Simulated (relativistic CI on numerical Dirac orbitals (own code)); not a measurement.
Relativistic CI calculation for Lr²⁰⁺

System: Lr²⁰⁺.
Method: non-relativistic limit (c times 1000) of the Dirac-Coulomb CI, KLI orbitals optimised for each configuration (relativistic CI on numerical Dirac orbitals, in-house).

## Input
```
atom Lr  Z=103  charge=20  electrons=83
nucleus A=266  rms_radius_fm=5.9465
hamiltonian dirac-coulomb  breit=off  qed=off  c_scale=1000
orbitals kli  potential=per-configuration
slater_scale 1
correlation none
mixing on
configurations
  [Xe] 4f14 5d10 5f3 6s2
  [Xe] 4f14 5d10 5f4 6s
  [Xe] 4f14 5d10 5f2 6s2 6p
  [Xe] 4f14 5d10 5f3 6s 6p
  [Xe] 4f14 5d10 5f2 6s 6p2
  [Xe] 4f14 5d10 5f3 6s 6d
  [Xe] 4f14 5d10 5f2 5g 6s2
  [Xe] 4f14 5d9 5f4 6s2
  [Xe] 4f14 5d10 5f2 6s2 6d
  [Xe] 4f14 5d10 5f 6s2 6p 6d
  [Xe] 4f14 5d10 5f4 6d
  [Xe] 4f14 5d10 5f3 6s 6f
  [Xe] 4f14 5d10 5f 5g 6s2 6p
  [Xe] 4f14 5d10 5f2 6s2 7s
  [Xe] 4f14 5d10 5f2 6s2 6f
  [Xe] 4f14 5d10 5f3 6s 7s
  [Xe] 4f14 5d10 5f2 6s2 7p
  [Xe] 4f14 5d10 5f 6s2 6p 6g
  [Xe] 4f14 5d10 5f 6s2 6d 6f
  [Xe] 4f14 5d10 5f2 6s2 8s
  [Xe] 4f14 5d10 5f2 6s2 7f
  [Xe] 4f14 5d10 5f2 6s2 9s
  [Xe] 4f14 5d10 5f 6s2 6p2
  [Xe] 4f14 5d10 6s2 6p3
  [Xe] 4f14 5d10 5f 6s 6p3
  [Xe] 4f14 5d10 5f 6s 6p2 6d
  [Xe] 4f14 5d10 5g 6s2 6p2
  [Xe] 4f14 5d10 5f 6s2 6d2
  [Xe] 4f14 5d10 6s2 6p 6d2
  [Xe] 4f14 5d10 5f 6s 6p 6d2
  [Xe] 4f14 5d10 5f 6s 6d3
  [Xe] 4f14 5d10 5g 6s2 6d2
end
```

Hardware: 1 thread of AMD EPYC (Zen 5), 64 GiB of memory available, shared host.

The run was one of a batch that the task file lists, launched with:
```bash
python <driver script> task.json out
```

The program writes its results to a structured record and prints no log; tables and figures of this report are taken from that record.

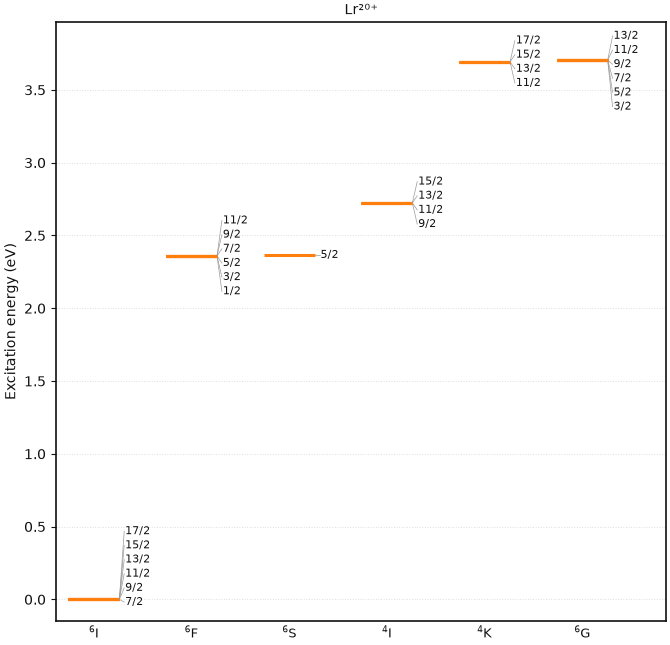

**Figure 1.** Level diagram of Lr²⁰⁺ (lawrencium, Z = 103). The lowest level is 5f⁴ 6s ⁶I₇/₂. The first excited level, 5f⁴ 6s ⁶I₉/₂, lies at 0.00000116 eV. The ground term spreads over 0.00000839 eV in the order J = 7/2, 9/2, 11/2, 13/2, 15/2, 17/2, a normal multiplet. All levels drawn have even parity, so no electric dipole line joins them. The levels are close to LS coupling (mean leading weight 100 % in LS and 48 % in jj).

```tsv
Configuration	Level	E (eV)
5f⁴ 6s	⁶I₇/₂	0
5f⁴ 6s	⁶I₉/₂	0.000001162
5f⁴ 6s	⁶I₁₁/₂	0.000002583
5f⁴ 6s	⁶I₁₃/₂	0.000004262
5f⁴ 6s	⁶I₁₅/₂	0.000006199
5f⁴ 6s	⁶I₁₇/₂	0.000008395
5f⁴ 6s	⁶F₁/₂	2.359
5f⁴ 6s	⁶F₃/₂	2.359
5f⁴ 6s	⁶F₅/₂	2.359
5f⁴ 6s	⁶F₇/₂	2.359
5f⁴ 6s	⁶F₉/₂	2.359
5f⁴ 6s	⁶F₁₁/₂	2.359
5f⁴ 6s	⁶S₅/₂	2.366
5f⁴ 6s	⁴I₉/₂	2.724
5f⁴ 6s	⁴I₁₁/₂	2.724
5f⁴ 6s	⁴I₁₃/₂	2.724
5f⁴ 6s	⁴I₁₅/₂	2.724
5f⁴ 6s	⁴K₁₁/₂	3.693
```

## Key numbers

```
           quantity                 value
            outcome             converged
       lowest level          5f⁴ 6s ⁶I₇/₂
first excited level  5f⁴ 6s ⁶I₉/₂, 0 cm⁻¹
    levels computed                  8563
     SCF iterations                   277
          wall time                 5.1 s
```

## Notes

Relativity is left out, which matters for an atom this heavy. To bear in mind: only a limited list of configurations is included, so lower levels can be missing; the computed lowest level is not the tabulated ground level.
